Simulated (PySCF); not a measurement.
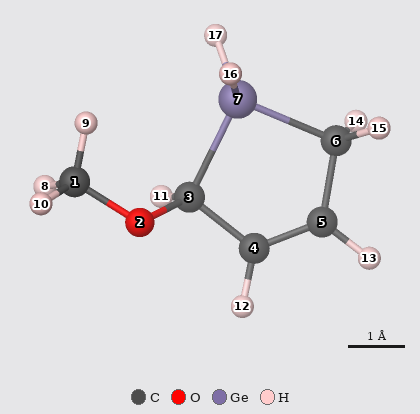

Figure 1. The structure as given in the input (ball-and-stick view, seen at a tilt; atoms are numbered from 1 in the order of the input). Sticks mark near contacts. Bond lengths as drawn: C–C 1.32 to 1.50 Å, C–Ge 1.98 to 2.02 Å, C–H 1.08 to 1.10 Å, C–O 1.40 to 1.41 Å and Ge–H 1.51 Å.

**NMR shielding calculation of C5H10GeO**

The run: NMR shielding calculation of C5H10GeO. Method and program: GIAO OLYP/pcSseg-1 NMR shielding, non-relativistic, IEF-PCM benzene (PySCF 2.14.0).

The geometry comes from this level: GFN2-xTB. It belongs to a series of runs on one base structure; here: solvent benzene; OLYP/pcSseg-1. Figures and captions count atoms from 1; the log counts them from 0 in places.

### Input file
```
{"job": {"kind": "nmr", "xc": "OLYP", "basis": "pcSseg-1", "solvent": "benzene", "pop": false}, "charge": 0, "multiplicity": 1}
C      2.630641    -0.425249     0.246786
O      1.660909    -0.024478    -0.673231
C      0.376049    -0.506794    -0.343838
C     -0.583566    -0.175487    -1.447715
C     -1.762579     0.359773    -1.176840
C     -2.169647     0.646051     0.237686
Ge    -0.492819     0.362100     1.258755
H      2.729607    -1.518456     0.273519
H      2.375899    -0.076154     1.261169
H      3.572611     0.019778    -0.067183
H      0.422427    -1.603661    -0.223932
H     -0.256273    -0.382256    -2.455045
H     -2.466240     0.597498    -1.962731
H     -2.947689    -0.053550     0.550156
H     -2.594985     1.646900     0.319142
H      0.159626     1.644347     1.702597
H     -0.660970    -0.498331     2.490795
```

The first line tells a small driver script what to run in PySCF; the rest is the geometry in Å.

Machine: 1 CPU thread, shared host.

Command:
```bash
OMP_NUM_THREADS=1 python <driver script> task.json out
```

### Output
```
coarse grid: 63216 points
cycle   1  E = -2348.8003351340  dE =  4.442e-02  |g| = 1.108e+00  |ddm| = 3.850e+00
cycle   2  E = -2348.3828300194  dE =  4.175e-01  |g| = 1.767e+00  |ddm| = 2.745e+00
cycle   3  E = -2348.9357115506  dE = -5.529e-01  |g| = 3.606e-01  |ddm| = 2.313e+00
cycle   4  E = -2348.9584458562  dE = -2.273e-02  |g| = 1.217e-01  |ddm| = 3.574e-01
cycle   5  E = -2348.9604758651  dE = -2.030e-03  |g| = 4.677e-02  |ddm| = 1.310e-01
cycle   6  E = -2348.9609652806  dE = -4.894e-04  |g| = 2.237e-02  |ddm| = 5.766e-02
cycle   7  E = -2348.9610926518  dE = -1.274e-04  |g| = 4.324e-03  |ddm| = 2.183e-02
cycle   8  E = -2348.9610967945  dE = -4.143e-06  |g| = 1.470e-03  |ddm| = 4.658e-03
final grid: 134008 points
cycle   9  E = -2348.9610988439  dE =  9.153e-07  |g| = 2.535e-03  |ddm| = 5.418e-03
cycle  10  E = -2348.9610942634  dE =  4.581e-06  |g| = 4.911e-03  |ddm| = 6.893e-03
cycle  11  E = -2348.9611003178  dE = -6.054e-06  |g| = 7.397e-04  |ddm| = 4.755e-03
cycle  12  E = -2348.9611004652  dE = -1.473e-07  |g| = 5.953e-05  |ddm| = 6.719e-04
cycle  13  E = -2348.9611004662  dE = -9.863e-10  |g| = 2.130e-05  |ddm| = 8.564e-05
```

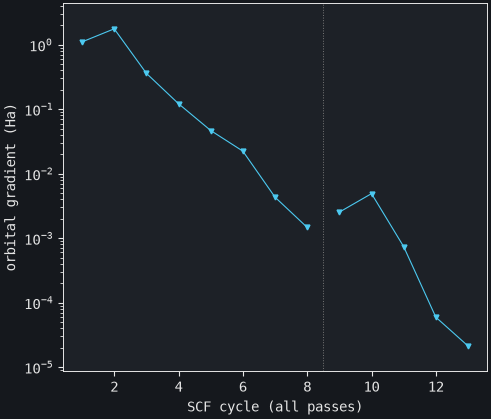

Figure 2. Convergence of the self-consistent field: orbital gradient against the SCF cycle. The dotted line marks the change from a coarse to the final integration grid. The first 8 cycles use a coarse grid, the final grid takes over at cycle 9, and the field converges after 13 cycles in all.

```
converged SCF energy = -2348.9611004662

GIAO shielding tensors (ppm)
atom      isotropic    diamagn.    paramagn.     s11        s22        s33       span
  0 C      121.298     244.004    -122.707     90.569     94.466    178.858     88.289
  1 O      281.932     397.196    -115.264    257.474    264.708    323.614     66.140
  2 C       94.205     248.951    -154.746     52.795     88.827    140.993     88.198
  3 C       47.747     251.982    -204.235    -47.976     63.183    128.033    176.009
  4 C       50.078     252.882    -202.804    -46.250     54.043    142.442    188.691
  5 C      163.082     252.124     -89.042    147.429    154.765    187.052     39.623
  6 Ge    1411.769    2756.796   -1345.027   1304.920   1405.665   1524.722    219.802
  7 H       28.288      28.790      -0.502     24.397     26.167     34.299      9.902
  8 H       28.434      30.101      -1.667     24.588     27.894     32.820      8.231
  9 H       27.807      28.205      -0.398     23.925     25.277     34.218     10.293
 10 H       26.804      32.009      -5.205     23.278     26.873     30.260      6.981
 11 H       25.410      31.642      -6.232     23.104     26.280     26.847      3.743
 12 H       25.475      30.302      -4.826     22.798     26.776     26.852      4.054
 13 H       29.699      29.609       0.091     24.861     27.135     37.102     12.240
 14 H       29.628      29.548       0.079     24.651     27.281     36.950     12.299
 15 H       27.654      30.009      -2.355     21.038     23.218     38.705     17.666
 16 H       27.241      29.888      -2.648     20.820     22.191     38.711     17.890
```

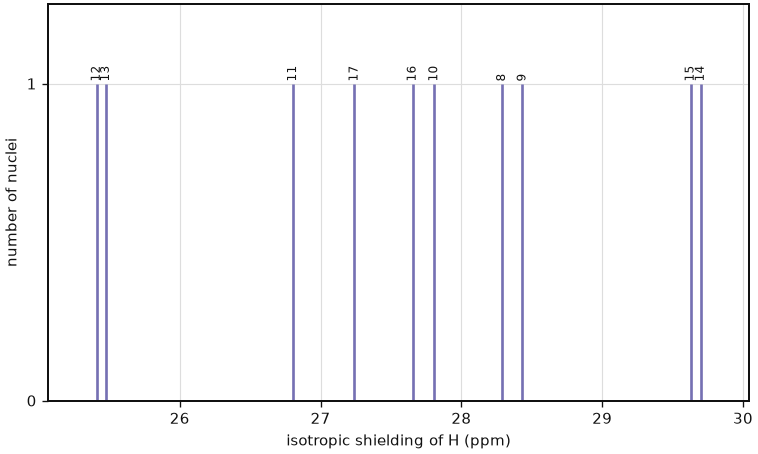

Figure 3. Isotropic shieldings of the hydrogen nuclei in this fixed geometry, labelled by atom number; shielding grows to the right, so chemical shift grows to the left. The least shielded is H12 (25.4 ppm), the most shielded H14 (29.7 ppm).

### Key numbers

```json
{"quantity": "outcome", "value": "converged"}
{"quantity": "total energy", "value": "−2348.961100 hartree"}
{"quantity": "HOMO", "value": "−5.23 eV"}
{"quantity": "LUMO", "value": "−0.40 eV"}
{"quantity": "dipole moment", "value": "1.08 D"}
{"quantity": "isotropic shielding, C", "value": "47.7 to 163.1 ppm"}
{"quantity": "isotropic shielding, O", "value": "281.9 ppm"}
{"quantity": "isotropic shielding, Ge", "value": "1411.8 ppm"}
{"quantity": "isotropic shielding, H", "value": "25.4 to 29.7 ppm"}
{"quantity": "wall time", "value": "28 s"}
{"quantity": "peak memory", "value": "0.95 GiB"}
```

### Notes

Settings chosen away from the usual ones: solvent benzene; OLYP/pcSseg-1. Spin–orbit coupling is left out, which matters for the heavy atoms.

Hardware: one thread of Intel Xeon Platinum 8488C. The machine was shared with other jobs.
